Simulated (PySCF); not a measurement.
# One shape, several levels: C2H2ClF (1-chloro-2-fluoroethene)

Wanted: a comparison of 5 runs (HF/STO-3G, HF/3-21G, HF/def2-SVP, B3LYP/6-31G*, PBE0/pcseg-2) of C2H2ClF (1-chloro-2-fluoroethene). 

The results are computed with PySCF 2.14.0.

### 1 The system as given

C2H2ClF has 6 atoms, charge 0, and is taken as a singlet. As SMILES, `F/C=C/Cl`. The shape is that of a GFN2-xTB optimisation.

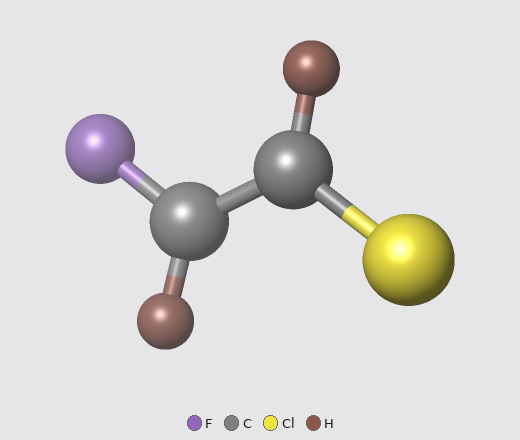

Viewed from a chosen angle; fluorine purple, carbon grey, chlorine yellow, hydrogen brown.

### 2 Energy and forces at HF/STO-3G (run 1)

Input file calc.py:

```python
from pyscf import gto, scf

mol = gto.M(
    atom='''
F        1.746810      -0.161080       0.474120
C        0.616750      -0.186650      -0.242630
C       -0.530040       0.188270       0.297240
Cl      -1.988630       0.166630      -0.593510
H        0.768360      -0.532950      -1.253600
H       -0.613250       0.525780       1.318380
''',
    basis='sto-3g',
    verbose=3,
    charge=0,
    max_memory=1860,
    spin=0,
)

hf = scf.RHF(mol)
hf.conv_tol = 1e-10
hf.kernel()
if not hf.converged:
    hf = hf.newton().run(hf.mo_coeff, hf.mo_occ)

e_final = hf.e_tot
print(f'total energy: {e_final:.8f} hartree')
grad = hf.nuc_grad_method().kernel()
hf.analyze()
```

Launch:

```bash
OMP_NUM_THREADS=1 python calc.py
```

The program printed:

```text
converged SCF energy = -628.529688418572
total energy: -628.52968842 hartree
--------------- RHF gradients ---------------
         x                y                z
0 F    -0.0163646055    -0.0005213520    -0.0109317048
1 C     0.0095208901    -0.0058863123    -0.0130974051
2 C    -0.0406226844     0.0043503275    -0.0091767038
3 Cl     0.0414328083     0.0001410422     0.0237858793
4 H     0.0072055245     0.0028670007     0.0130827868
5 H    -0.0011719329    -0.0009507061    -0.0036628525
----------------------------------------------
**** MO energy ****
MO #1   energy= -103.722240543019  occ= 2
MO #2   energy= -25.9965736484999  occ= 2
MO #3   energy= -11.1433181749727  occ= 2
MO #4   energy= -11.1020769657536  occ= 2
MO #5   energy= -10.4027466983534  occ= 2
MO #6   energy= -7.84711565648081  occ= 2
MO #7   energy= -7.84122957529847  occ= 2
MO #8   energy= -7.8411802314211   occ= 2
MO #9   energy= -1.54559021021616  occ= 2
MO #10  energy= -1.1062239162663   occ= 2
MO #11  energy= -0.951581461519502 occ= 2
MO #12  energy= -0.77184727093674  occ= 2
MO #13  energy= -0.63664355471653  occ= 2
MO #14  energy= -0.629069502880216 occ= 2
MO #15  energy= -0.576614384968759 occ= 2
MO #16  energy= -0.504764914755333 occ= 2
MO #17  energy= -0.476776599442907 occ= 2
MO #18  energy= -0.460695729658997 occ= 2
MO #19  energy= -0.403028700192963 occ= 2
MO #20  energy= -0.309983590306603 occ= 2
MO #21  energy= 0.279783348433286  occ= 0
MO #22  energy= 0.382500362317033  occ= 0
MO #23  energy= 0.580266113190871  occ= 0
MO #24  energy= 0.631128555149011  occ= 0
MO #25  energy= 0.835554014796048  occ= 0
MO #26  energy= 0.950090783678937  occ= 0
 ** Mulliken atomic charges  **
charge of    0F =     -0.07124
charge of    1C =      0.08998
charge of    2C =     -0.06401
charge of    3Cl =     -0.08002
charge of    4H =      0.05607
charge of    5H =      0.06921
Dipole moment(X, Y, Z, Debye):  1.13727, -0.11112,  0.29008
```

It took 2.6 s on 1 thread of Intel Xeon at 2.50GHz (Skylake/Cascade Lake), shared host; peak memory 0.12 GiB.

### 3 Energy and forces at HF/3-21G (run 2)

Input file run.py:

```python
from pyscf import gto

molecule = gto.Mole()
molecule.atom = [
    ('F', (1.746810, -0.161080, 0.474120)),
    ('C', (0.616750, -0.186650, -0.242630)),
    ('C', (-0.530040, 0.188270, 0.297240)),
    ('Cl', (-1.988630, 0.166630, -0.593510)),
    ('H', (0.768360, -0.532950, -1.253600)),
    ('H', (-0.613250, 0.525780, 1.318380)),
]
molecule.charge = 0
molecule.basis = '3-21g'
molecule.max_memory = 1860
molecule.verbose = 4
molecule.build()

calc0 = molecule.RHF()
calc0.conv_tol = 1e-10
calc0.kernel()
if not calc0.converged:
    calc0 = calc0.newton().run(calc0.mo_coeff, calc0.mo_occ)

etot = calc0.e_tot
print('E(%s) = %.9f' % ('HF', etot))
grad = calc0.nuc_grad_method().kernel()
dip = calc0.dip_moment()
pop, q = calc0.mulliken_pop()
```

Launch:

```bash
OMP_NUM_THREADS=1 python run.py
```

The program printed:

```text
PySCF version 2.14.0

[... 62 lines left out ...]
converged SCF energy = -632.620159395675
[... 13 lines left out ...]
Dipole moment(X, Y, Z, Debye):  0.31494, -0.12429, -0.21491
[... 51 lines left out ...]
charge of    5H =      0.31282
```

It took 3 s on 1 thread of Intel Xeon at 2.50GHz (Skylake/Cascade Lake), shared host; peak memory 0.12 GiB.

Runs 3 to 4 aren't shown in full; the table further down has their settings and results.

### 4 Energy and forces at PBE0/pcseg-2 (run 5)

Input file job.py:

```python
# 1-chloro-2-fluoroethene
import pyscf.grad
from pyscf import gto, dft

mol = gto.M(
    atom='''
F      1.746810    -0.161080     0.474120
C      0.616750    -0.186650    -0.242630
C     -0.530040     0.188270     0.297240
Cl    -1.988630     0.166630    -0.593510
H      0.768360    -0.532950    -1.253600
H     -0.613250     0.525780     1.318380
''',
    basis='pcseg-2',
    max_memory=1860,
    spin=0,
    verbose=4,
    charge=0,
)

myscf = dft.RKS(mol)
myscf.xc = 'pbe0'
myscf.conv_tol = 1e-10
myscf.grids.level = 5
myscf.kernel()
if not myscf.converged:
    myscf = myscf.newton().run(myscf.mo_coeff, myscf.mo_occ)

e_tot = myscf.e_tot
print('Final energy', e_tot)
grad = myscf.Gradients().kernel()
myscf.analyze()
```

Launch:

```bash
OMP_NUM_THREADS=1 python job.py
```

The program printed:

```text
PySCF version 2.14.0

[... 96 lines left out ...]
DFT Exchange-Correlation Energy =      -49.959137006275583
[... 20 lines left out ...]
MO #19  energy= -0.341230005553342 occ= 2
[... 18 lines left out ...]
MO #38  energy= 0.417196340747459  occ= 0
[... 18 lines left out ...]
MO #57  energy= 1.12917279818461   occ= 0
[... 18 lines left out ...]
MO #76  energy= 2.1166288193707    occ= 0
[... 18 lines left out ...]
MO #95  energy= 3.31245021318081   occ= 0
[... 18 lines left out ...]
MO #114 energy= 4.16510784145465   occ= 0
[... 18 lines left out ...]
MO #133 energy= 5.18407273403281   occ= 0
[... 18 lines left out ...]
MO #152 energy= 33.3078384737312   occ= 0
[... 161 lines left out ...]
Dipole moment(X, Y, Z, Debye):  0.02091, -0.05515, -0.16260
```

Wall time 2.7 min (1 thread of Intel Xeon at 2.50GHz (Skylake/Cascade Lake), shared host); peak memory 1.8 GiB.

### 5 Overview of the runs

```
run                               level  Cartesian functions  integration grid  energy (Eh)  dipole moment (D)  HOMO energy (eV)  LUMO energy (eV)  wall time
  1                           HF/STO-3G                   no                 –  -628.529688               1.18             -8.44              7.61      2.6 s
  2                            HF/3-21G                   no                 –  -632.620159               0.40            -10.31              4.21        3 s
  3                         HF/def2-SVP                   no                 –  -635.510611               0.29            -10.17              4.08      6.9 s
  4  B3LYP/6-31G* (Cartesian functions)                  yes                 5  -637.410029               0.31             -6.92              0.09       36 s
  5                        PBE0/pcseg-2                   no                 5  -637.173483               0.17             -7.48             -0.27    2.7 min
```

### 6 Results

| quantity | value |
| --- | --- |
| run 5: total energy | -637.17348 Eh |
| run 5: dipole moment | 0.17 D |
| run 5: HOMO energy | -7.48 eV |
| run 5: LUMO energy | -0.27 eV |
| run 5: HOMO–LUMO gap | 7.21 eV |
| run 5: largest force on an atom | 0.273 eV/Å |

What this shows: The dipole moment runs from 0.17 D (PBE0/pcseg-2) to 1.18 D (HF/STO-3G). The two ends differ in method and basis. The HOMO–LUMO gap runs from 7.02 eV (B3LYP/6-31G*) to 16.05 eV (HF/STO-3G). Totals of different functionals can't be ranked against each other. In run 1 the basis is minimal, so dipoles, gaps and forces are rough. All runs together took 3.5 min, the longest 2.7 min.
